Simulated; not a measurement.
## Geometry relaxation of Si₂H₅ClO

Si₂H₅ClO, computed with RKS B3LYP-D4/def2-SVP.

The input holds or restrains some coordinates. It belongs to a series of runs on one base structure; here: pulled along the bonds that form and break, towards end A. Figures and captions count atoms from 1; the log counts them from 0 in places.

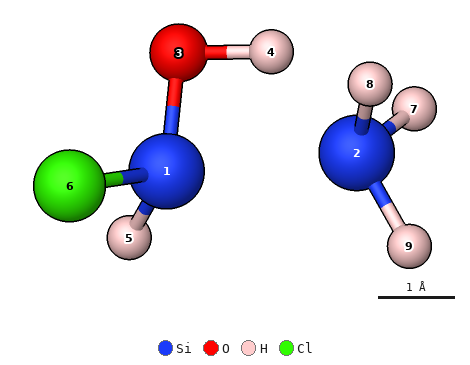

Fig. 1: The input geometry (ball-and-stick view, seen at a tilt; atoms are numbered from 1 in the order of the input).

**The input**
```yaml
crystal:
  periodic: [false, false, false]
  atoms:
    - { symbol: Si, position_ang: [-1.2372, 0.5558, -0.039] }
    - { symbol: Si, position_ang: [0.9094, -0.8922, -0.1122] }
    - { symbol: O, position_ang: [-0.1547, 1.7775, 0.0226] }
    - { symbol: H, position_ang: [0.8267, 0.9848, -0.0176] }
    - { symbol: H, position_ang: [-2.1827, 0.6229, -1.144] }
    - { symbol: Cl, position_ang: [-2.3466, 0.4934, 1.6522] }
    - { symbol: H, position_ang: [1.8527, -0.4329, -1.1533] }
    - { symbol: H, position_ang: [1.6251, -0.7959, 1.1688] }
    - { symbol: H, position_ang: [0.7073, -2.3135, -0.3776] }
basis:
  gaussian: { orbitals: def2-SVP }
hamiltonian:
  xc: b3lyp
  dispersion: d4
relax:
  f_tol: 0.15
  max_steps: 25
  restrain:
    - { distance: [3, 1], at: 2.72, k: 30.0 }
    - { distance: [0, 1], at: 2.22, k: 30.0 }
    - { distance: [3, 2], at: 0.97, k: 30.0 }
```

Command:
```bash
dft run input.yaml --threads 2 --pin off --max-ram 3072MiB --backend cpu --events-out ev --progress --plain --runs-dir out
```

**Log**
```
The last accepted step is kept in [file] (removed where the run ends without a failure and the disk answers)
Engine: dft, x86_64-unknown-linux-gnu
Functional definition: B3LYP
  parameter a0 = 0.2
  parameter ax = 0.72
  parameter ac = 0.81
  exchange = (1 - a0 - ax)*slater_x + ax*b88_x + a0*exact_x
  correlation = (1 - ac)*vwn_rpa_c + ac*lyp_c
934 factors; integrals over basis functions are off by at most 5.5e-4 eV
mean field evaluation 1: about -30391.6819 eV, gradient 5.2e1 eV
mean field evaluation 2: about -30358.2540 eV, gradient 1.3e2 eV
mean field evaluation 4: about -30396.9201 eV, gradient 5.6e0 eV
mean field evaluation 8: about -30397.0098 eV, gradient 9.4e-2 eV
mean field evaluation 16: about -30397.0098 eV, gradient 8.1e-6 eV
mean field -30397.00983880 eV, -1117.0695077425 hartree, gradient 8.1e-6 eV, S^2 0.000000; 0 other end points of the search recorded, 0 dependent functions left out
the calculation of the forces begins
reference -30397.01009167 eV, -1117.0695170353 hartree; 29, 29 occupied and 64, 64 virtual orbitals, 934 factors
relax step   1: F+E_penalty+E_count = -30397.36956598 eV  Δ(F+E_penalty+E_count) = +0.000e0 eV  max|allowed force component| = 4.666e0 eV/Å  E_restraint = 13.89189440 eV  max|allowed force component, restraints' pulls added| = 3.524e1 eV/Å  Δτ_max = 0.0000 Å  (26 SCF iters, accepted)
  distance H 3 - Si 1 = 1.8812 Å
  distance Si 0 - Si 1 = 2.5904 Å
  distance H 3 - O 2 = 1.2622 Å
these checks for a lower state are left out or cut short: starts, cluster_reference, orbital_swaps, neighbouring_geometries, increment
934 factors; integrals over basis functions are off by at most 4.7e-4 eV
mean field -30398.32391301 eV, -1117.1177990791 hartree, gradient 1.1e-5 eV, S^2 0.000000; 0 other end points of the search recorded, 0 dependent functions left out
the calculation of the forces begins
reference -30398.32416823 eV, -1117.1178084584 hartree; 29, 29 occupied and 64, 64 virtual orbitals, 934 factors
relax step   2: F+E_penalty+E_count = -30398.67718268 eV  Δ(F+E_penalty+E_count) = -1.308e0 eV  max|allowed force component| = 3.849e0 eV/Å  E_restraint = 6.02048694 eV  max|allowed force component, restraints' pulls added| = 2.185e1 eV/Å  Δτ_max = 0.1947 Å  (27 SCF iters, accepted)
  distance H 3 - Si 1 = 2.1666 Å
  distance Si 0 - Si 1 = 2.5048 Å
  distance H 3 - O 2 = 1.0883 Å
these checks for a lower state are left out or cut short: starts, cluster_reference, orbital_swaps, neighbouring_geometries, increment
934 factors; integrals over basis functions are off by at most 4.7e-4 eV
mean field -30398.79954085 eV, -1117.1352780800 hartree, gradient 1.8e-5 eV, S^2 0.000000; 0 other end points of the search recorded, 0 dependent functions left out
the calculation of the forces begins
reference -30398.79979819 eV, -1117.1352875368 hartree; 29, 29 occupied and 64, 64 virtual orbitals, 934 factors
relax step   3: F+E_penalty+E_count = -30399.15233629 eV  Δ(F+E_penalty+E_count) = -4.752e-1 eV  max|allowed force component| = 2.722e0 eV/Å  E_restraint = 1.77919910 eV  max|allowed force component, restraints' pulls added| = 9.054e0 eV/Å  Δτ_max = 0.1995 Å  (27 SCF iters, accepted)
  distance H 3 - Si 1 = 2.4260 Å
  distance Si 0 - Si 1 = 2.3982 Å
  distance H 3 - O 2 = 0.9495 Å
these checks for a lower state are left out or cut short: starts, cluster_reference, orbital_swaps, neighbouring_geometries, increment
934 factors; integrals over basis functions are off by at most 5.7e-4 eV
mean field evaluation 32: about -30399.0726 eV, gradient 1.5e-1 eV
mean field -30399.07330704 eV, -1117.1453388018 hartree, gradient 2.1e-5 eV, S^2 0.000000; 0 other end points of the search recorded, 0 dependent functions left out
the calculation of the forces begins
reference -30399.07356317 eV, -1117.1453482145 hartree; 29, 29 occupied and 64, 64 virtual orbitals, 934 factors
relax step   4: F+E_penalty+E_count = -30399.42868973 eV  Δ(F+E_penalty+E_count) = -2.764e-1 eV  max|allowed force component| = 1.755e0 eV/Å  E_restraint = 0.22099730 eV  max|allowed force component, restraints' pulls added| = 3.377e0 eV/Å  Δτ_max = 0.1948 Å  (26 SCF iters, accepted)
  distance H 3 - Si 1 = 2.6334 Å
  distance Si 0 - Si 1 = 2.3043 Å
  distance H 3 - O 2 = 0.9815 Å
these checks for a lower state are left out or cut short: starts, cluster_reference, orbital_swaps, neighbouring_geometries, increment
934 factors; integrals over basis functions are off by at most 6.5e-4 eV
mean field -30399.33933399 eV, -1117.1551151118 hartree, gradient 1.7e-5 eV, S^2 0.000000; 0 other end points of the search recorded, 0 dependent functions left out
the calculation of the forces begins
reference -30399.33958790 eV, -1117.1551244430 hartree; 29, 29 occupied and 64, 64 virtual orbitals, 934 factors
relax step   5: F+E_penalty+E_count = -30399.69920845 eV  Δ(F+E_penalty+E_count) = -2.705e-1 eV  max|allowed force component| = 1.080e0 eV/Å  E_restraint = 0.02789506 eV  max|allowed force component, restraints' pulls added| = 8.597e-1 eV/Å  Δτ_max = 0.1989 Å  (27 SCF iters, accepted)
  distance H 3 - Si 1 = 2.7252 Å
  distance Si 0 - Si 1 = 2.2619 Å
  distance H 3 - O 2 = 0.9786 Å
these checks for a lower state are left out or cut short: starts, cluster_reference, orbital_swaps, neighbouring_geometries, increment
934 factors; integrals over basis functions are off by at most 6.7e-4 eV
mean field -30399.37235861 eV, -1117.1563287444 hartree, gradient 3.5e-5 eV, S^2 0.000000; 0 other end points of the search recorded, 0 dependent functions left out
the calculation of the forces begins
reference -30399.37261082 eV, -1117.1563380128 hartree; 29, 29 occupied and 64, 64 virtual orbitals, 934 factors
relax step   6: F+E_penalty+E_count = -30399.73557900 eV  Δ(F+E_penalty+E_count) = -3.637e-2 eV  max|allowed force component| = 1.032e0 eV/Å  E_restraint = 0.01948997 eV  max|allowed force component, restraints' pulls added| = 3.640e-1 eV/Å  Δτ_max = 0.0915 Å  (23 SCF iters, accepted)
  distance H 3 - Si 1 = 2.7326 Å
  distance Si 0 - Si 1 = 2.2537 Å
  distance H 3 - O 2 = 0.9719 Å
these checks for a lower state are left out or cut short: starts, cluster_reference, orbital_swaps, neighbouring_geometries, increment
934 factors; integrals over basis functions are off by at most 6.8e-4 eV
mean field -30399.38790051 eV, -1117.1568998986 hartree, gradient 3.9e-5 eV, S^2 0.000000; 0 other end points of the search recorded, 0 dependent functions left out
the calculation of the forces begins
reference -30399.38815188 eV, -1117.1569091361 hartree; 29, 29 occupied and 64, 64 virtual orbitals, 934 factors
relax step   7: F+E_penalty+E_count = -30399.75119231 eV  Δ(F+E_penalty+E_count) = -1.561e-2 eV  max|allowed force component| = 1.012e0 eV/Å  E_restraint = 0.01833371 eV  max|allowed force component, restraints' pulls added| = 1.564e-1 eV/Å  Δτ_max = 0.1123 Å  (23 SCF iters, accepted)
  distance H 3 - Si 1 = 2.7312 Å
  distance Si 0 - Si 1 = 2.2530 Å
  distance H 3 - O 2 = 0.9672 Å
these checks for a lower state are left out or cut short: starts, cluster_reference, orbital_swaps, neighbouring_geometries, increment
934 factors; integrals over basis functions are off by at most 6.9e-4 eV
mean field -30399.40140383 eV, -1117.1573961364 hartree, gradient 4.2e-5 eV, S^2 0.000000; 0 other end points of the search recorded, 0 dependent functions left out
the calculation of the forces begins
reference -30399.40165526 eV, -1117.1574053762 hartree; 29, 29 occupied and 64, 64 virtual orbitals, 934 factors
relax step   8: F+E_penalty+E_count = -30399.76525630 eV  Δ(F+E_penalty+E_count) = -1.406e-2 eV  max|allowed force component| = 1.130e0 eV/Å  E_restraint = 0.02065755 eV  max|allowed force component, restraints' pulls added| = 2.599e-1 eV/Å  Δτ_max = 0.0794 Å  (23 SCF iters, accepted)
  distance H 3 - Si 1 = 2.7383 Å
  distance Si 0 - Si 1 = 2.2523 Å
  distance H 3 - O 2 = 0.9714 Å
these checks for a lower state are left out or cut short: starts, cluster_reference, orbital_swaps, neighbouring_geometries, increment
934 factors; integrals over basis functions are off by at most 7.0e-4 eV
mean field evaluation 64: about -30399.4081 eV, gradient 7.3e-5 eV
mean field -30399.40805559 eV, -1117.1576405842 hartree, gradient 7.3e-5 eV, S^2 0.000000; 0 other end points of the search recorded, 0 dependent functions left out
the calculation of the forces begins
reference -30399.40830682 eV, -1117.1576498167 hartree; 29, 29 occupied and 64, 64 virtual orbitals, 934 factors
relax step   9: F+E_penalty+E_count = -30399.77265975 eV  Δ(F+E_penalty+E_count) = -7.403e-3 eV  max|allowed force component| = 1.102e0 eV/Å  E_restraint = 0.01934095 eV  max|allowed force component, restraints' pulls added| = 8.834e-2 eV/Å  Δτ_max = 0.1421 Å  (22 SCF iters, accepted)
  distance H 3 - Si 1 = 2.7353 Å
  distance Si 0 - Si 1 = 2.2525 Å
  distance H 3 - O 2 = 0.9696 Å
```

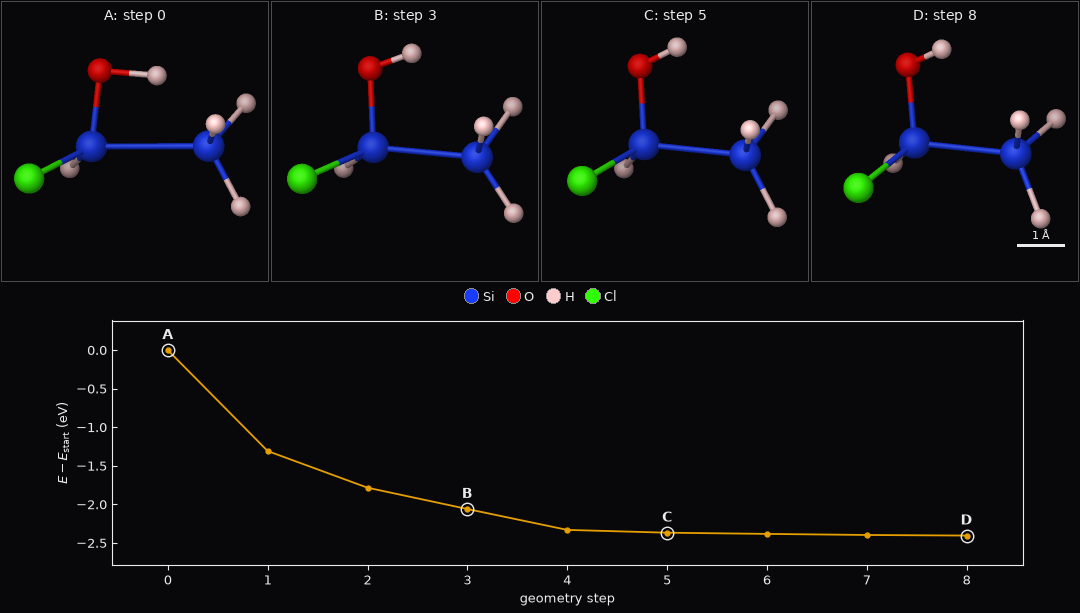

Fig. 2: Frames of the restrained relaxation (ball-and-stick view, seen at a tilt) above the curves, on which the letters mark them (the first geometry is step 0 here and step 1 in the log).

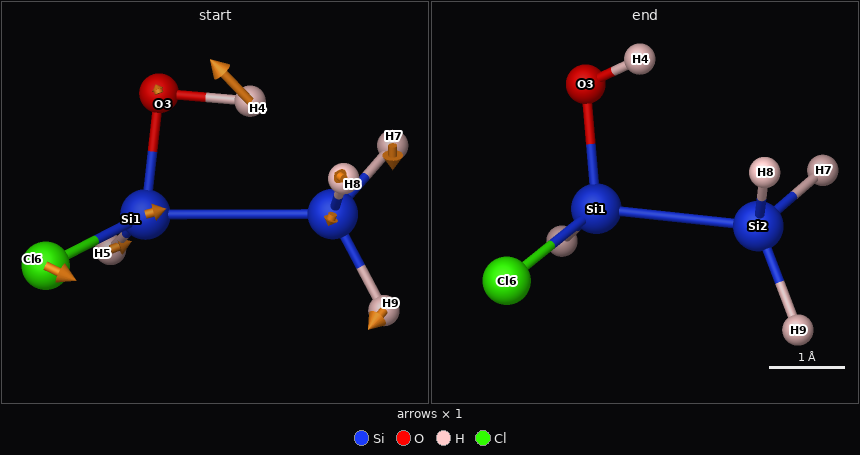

Fig. 3: Before (left) and after (right) the restrained relaxation, at one scale (ball-and-stick view, seen at a tilt). The orange arrows give the displacements, at true length. After 8 geometry steps the energy has fallen by 2.403 eV. The largest force component goes from 4.7 to 1.1 eV/Å. H4 moves most after the best rigid fit: 0.81 Å. Largest moves by element: H 0.81 Å, Cl 0.46 Å, Si 0.29 Å, O 0.13 Å. Among the contacts that change: Si1–Si2 2.590 → 2.252 Å, O3–H4 1.262 → 0.970 Å, Si1–Cl6 2.024 → 2.087 Å, Si1–O3 1.633 → 1.671 Å. New bonds form: O3–H4 (1.26 → 0.97 Å). Among the angles that change: Si2–Si1–O3 82.5° → 99.7°, Si1–O3–H4 92.5° → 108.5°, Si2–Si1–Cl6 117.4° → 109.0°. (Atoms are counted from 1 in the order of the input.)

```
934 factors; integrals over basis functions are off by at most 7.0e-4 eV
mean field -30399.40805559 eV, -1117.1576405842 hartree, gradient 7.3e-5 eV, S^2 0.000000; 1 other end points of the search recorded, 0 dependent functions left out
the calculation of the forces begins
reference -30399.40830682 eV, -1117.1576498167 hartree; 29, 29 occupied and 64, 64 virtual orbitals, 934 factors
Total energy: -30399.77291098 eV, -1117.1710487724 hartree
Atom 0 at    -0.970627     0.465607    -0.112050 Å, force    -0.778064     0.615669    -0.029134 eV/Å
Atom 1 at     0.753921    -0.982809    -0.153832 Å, force     0.726307    -1.101970    -0.061912 eV/Å
Atom 2 at    -0.126663     1.903258     0.001104 Å, force     0.100339    -0.021325     0.006477 eV/Å
Atom 3 at     0.767513     1.710614     0.322658 Å, force    -0.080423     0.453642     0.068806 eV/Å
Atom 4 at    -1.902714     0.550326    -1.263897 Å, force     0.009500     0.008609     0.056132 eV/Å
Atom 5 at    -2.115110     0.112637     1.597317 Å, force    -0.011469    -0.006744    -0.022594 eV/Å
Atom 6 at     1.618816    -0.692932    -1.334928 Å, force     0.008159     0.012105    -0.042767 eV/Å
Atom 7 at     1.540531    -0.625936     1.067947 Å, force     0.019148    -0.008702     0.010702 eV/Å
Atom 8 at     0.434332    -2.440866    -0.124419 Å, force     0.006504     0.048715     0.014290 eV/Å
Dipole moment:     0.295533    -0.160973    -0.156904 e Å
```

**Trajectory as extended XYZ (Å, eV, eV/Å), 9 frames, from step=1 to step=9**
```
9
Properties=species:S:1:pos:R:3:forces:R:3 step=1 energy=-30397.36957
Si   -1.2372    0.5558   -0.0390    1.5717  -1.4932  -0.2487
Si    0.9094   -0.8922   -0.1122   -1.7102  -1.3359  -0.0718
O    -0.1547    1.7775    0.0226    4.6663  -1.4137  -0.1457
H     0.8267    0.9848   -0.0176   -3.8563   4.6294   0.1492
H    -2.1827    0.6229   -1.1440   -0.3154  -0.1546  -0.5006
Cl   -2.3466    0.4934    1.6522   -0.5221  -0.2317   0.7624
H     1.8527   -0.4329   -1.1533    0.0670   0.4649  -0.3017
H     1.6251   -0.7959    1.1688    0.0856   0.2413   0.4734
H     0.7073   -2.3135   -0.3776    0.0135  -0.7065  -0.1164
9
Properties=species:S:1:pos:R:3:forces:R:3 step=2 energy=-30398.67718
Si   -1.1631    0.5015   -0.0452   -0.0073  -1.0922  -0.1499
Si    0.8500   -0.9872   -0.1165   -0.1219   1.6541   0.1868
O    -0.1213    1.7698    0.0217    3.8487  -1.1814  -0.1716
H     0.7901    1.1759   -0.0089   -2.8262   3.3382   0.1546
H    -2.1781    0.6196   -1.1411    0.3385  -0.2177  -0.0134
Cl   -2.3465    0.4905    1.6532    0.0244  -0.2489   0.1837
H     1.8439   -0.4339   -1.1479   -0.6352   0.0232   0.2291
H     1.6205   -0.7960    1.1665   -0.3715   0.0296  -0.0357
H     0.7046   -2.3403   -0.3821   -0.2495  -2.3048  -0.3835
9
Properties=species:S:1:pos:R:3:forces:R:3 step=3 energy=-30399.15234
Si   -1.0941    0.4361   -0.0490   -0.9591   0.3251  -0.0798
Si    0.7878   -1.0488   -0.1177    1.3052   2.7222   0.3285
O    -0.0925    1.7685    0.0190   -0.7705   0.3163  -0.1133
H     0.7711    1.3741    0.0017    1.2506   0.4995   0.0555
H    -2.1619    0.6122   -1.1349    0.8155  -0.3802   0.2713
Cl   -2.3378    0.4837    1.6488    0.4046  -0.3389  -0.1422
H     1.8224   -0.4381   -1.1377   -1.0274  -0.3021   0.4457
H     1.6067   -0.7975    1.1596   -0.6833  -0.1802  -0.3223
H     0.6982   -2.3903   -0.3899   -0.3356  -2.6616  -0.4434
9
Properties=species:S:1:pos:R:3:forces:R:3 step=4 energy=-30399.42869
Si   -1.0331    0.3934   -0.0505   -1.4873   1.5391   0.0289
Si    0.7483   -1.0666   -0.1173    1.7545   0.9893   0.1067
O    -0.1290    1.8157    0.0127    0.7189  -0.7291  -0.1526
H     0.8192    1.5625    0.0140   -0.5336   0.6942   0.0707
H    -2.1023    0.5743   -1.1241    0.7550  -0.4602   0.1481
Cl   -2.3002    0.4515    1.6371    0.4483  -0.4171  -0.1133
H     1.7586   -0.4544   -1.1229   -0.7912  -0.2454   0.2348
H     1.5597   -0.8109    1.1493   -0.5628  -0.1888  -0.1723
H     0.6789   -2.4657   -0.3983   -0.3020  -1.1820  -0.1511
9
Properties=species:S:1:pos:R:3:forces:R:3 step=5 energy=-30399.69921
Si   -0.9998    0.4255   -0.0352   -0.9535   1.0602  -0.1214
Si    0.7327   -1.0268   -0.1118    1.0796  -0.5859   0.0513
O    -0.1049    1.8538   -0.0375    0.3193  -0.3662   0.0348
H     0.8556    1.6905    0.0550   -0.5994   0.3483   0.0249
H    -1.9590    0.4552   -1.1936    0.2293  -0.0426   0.2808
Cl   -2.2034    0.3402    1.6866    0.3069  -0.1022  -0.2807
H     1.6326   -0.4373   -1.1703   -0.1433  -0.0985   0.0973
H     1.4537   -0.8269    1.1922   -0.0668  -0.0597  -0.0999
H     0.5926   -2.4743   -0.3855   -0.1722  -0.1534   0.0128
9
Properties=species:S:1:pos:R:3:forces:R:3 step=6 energy=-30399.73558
Si   -0.9873    0.4360   -0.0673   -0.7000   0.7853   0.0965
Si    0.7430   -1.0078   -0.0991    0.7647  -1.0320  -0.0995
O    -0.1199    1.8679   -0.0495    0.1817  -0.0240  -0.0512
H     0.8299    1.7167    0.0910   -0.2949   0.3306   0.0308
H    -1.9379    0.4478   -1.2077    0.0208  -0.0047   0.0277
Cl   -2.1315    0.2868    1.6676   -0.0016  -0.0743  -0.0175
H     1.6173   -0.4513   -1.1782    0.0769  -0.0726  -0.0128
H     1.4652   -0.8331    1.1981   -0.0041   0.0094  -0.0117
H     0.5211   -2.4631   -0.3551   -0.0436   0.0823   0.0375
9
Properties=species:S:1:pos:R:3:forces:R:3 step=7 energy=-30399.75119
Si   -0.9774    0.4458   -0.0687   -0.8281   0.6785  -0.1277
Si    0.7504   -0.9987   -0.1341    0.7532  -1.0123  -0.0281
O    -0.1320    1.8855   -0.0503    0.0751   0.0323  -0.0160
H     0.7957    1.7158    0.1644    0.0048   0.4126   0.0832
H    -1.9234    0.4706   -1.2087   -0.0522  -0.0044   0.0113
Cl   -2.1143    0.2418    1.6632    0.0119  -0.0834   0.0164
H     1.6649   -0.5411   -1.2259   -0.0168  -0.0055  -0.0044
H     1.4500   -0.7646    1.1632    0.0928  -0.0236   0.0381
H     0.4862   -2.4552   -0.3032   -0.0408   0.0057   0.0272
9
Properties=species:S:1:pos:R:3:forces:R:3 step=8 energy=-30399.76526
Si   -0.9734    0.4598   -0.0920   -0.7791   0.6111  -0.0860
Si    0.7544   -0.9842   -0.1398    0.8055  -1.1299  -0.0832
O    -0.1352    1.9032   -0.0629    0.2216   0.0058   0.0857
H     0.7736    1.7286    0.2322   -0.1683   0.4803   0.0160
H    -1.9315    0.4940   -1.2201   -0.0231   0.0073  -0.0148
Cl   -2.0929    0.1780    1.6422   -0.0055  -0.0267   0.0345
H     1.6794   -0.6019   -1.2549   -0.0729  -0.0091   0.0168
H     1.4893   -0.7381    1.1385    0.0202   0.0149   0.0184
H     0.4364   -2.4396   -0.2434    0.0016   0.0463   0.0127
9
Properties=species:S:1:pos:R:3:forces:R:3 step=9 energy=-30399.77266
Si   -0.9706    0.4656   -0.1120   -0.7781   0.6157  -0.0291
Si    0.7539   -0.9828   -0.1538    0.7263  -1.1020  -0.0619
O    -0.1267    1.9033    0.0011    0.1003  -0.0213   0.0065
H     0.7675    1.7106    0.3227   -0.0804   0.4536   0.0688
H    -1.9027    0.5503   -1.2639    0.0095   0.0086   0.0561
Cl   -2.1151    0.1126    1.5973   -0.0115  -0.0067  -0.0226
H     1.6188   -0.6929   -1.3349    0.0082   0.0121  -0.0428
H     1.5405   -0.6259    1.0679    0.0191  -0.0087   0.0107
H     0.4343   -2.4409   -0.1244    0.0065   0.0487   0.0143
```

**Summary**

```csv
quantity,value
outcome,converged under the restraints of the input
total energy,−30399.7729 eV
mean-field energy,−30399.4083 eV
"largest force (length of the vector) at the end, held atoms and coordinates included",1.321 eV/Å
hardware,"2 threads of Intel Xeon @ 2.50GHz (Skylake/Cascade Lake), 189 GiB of memory available, shared host"
wall time,42 s (CPU time 77 s)
peak memory,0.2 GiB
```
